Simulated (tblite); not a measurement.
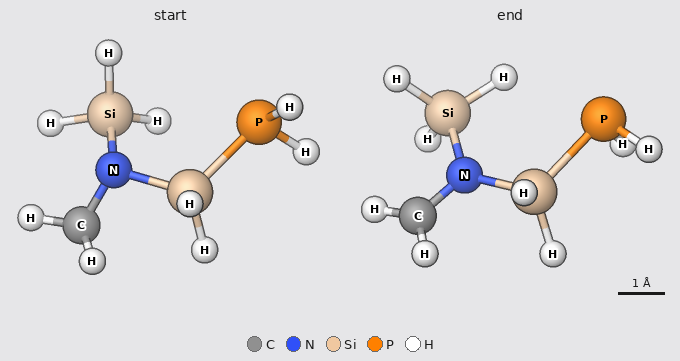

The structure of CH$_{9}$NPSi$_{2}$ (multiplicity 2) before (left) and after (right) a relaxation, at one scale.

A ball-and-stick model, seen at a tilt.

These are results of GFN2-xTB geometry optimisation, gas phase in tblite 0.8.0, not measurements. 

### Summarise the run.

Over 173 geometry steps the energy falls by 24.6 kcal/mol. An H atom moves most after the best rigid fit: 1.28 Å. By element the largest moves are H 1.28 Å, N 0.39 Å, C 0.38 Å, P 0.15 Å, Si 0.12 Å. Some distances before and after: C–N 1.445 → 1.368 Å, H–P 1.460 → 1.384 Å, C–H 1.120 → 1.070 Å, P–Si 2.187 → 2.232 Å. Bond angles that change, for instance: Si–P–H 107.3° → 92.7°, Si–N–Si 113.6° → 127.7°, H–P–H 104.9° → 92.2°. Among other motions, groups turn about P–Si by about 50°.

The GFN2-xTB geometry optimisation behind this (14 atoms in its input) took 0.96 s of wall time on one thread of Arm Neoverse V2, with a peak memory of 0.18 GiB. The host was shared with other jobs, which can slow a run.
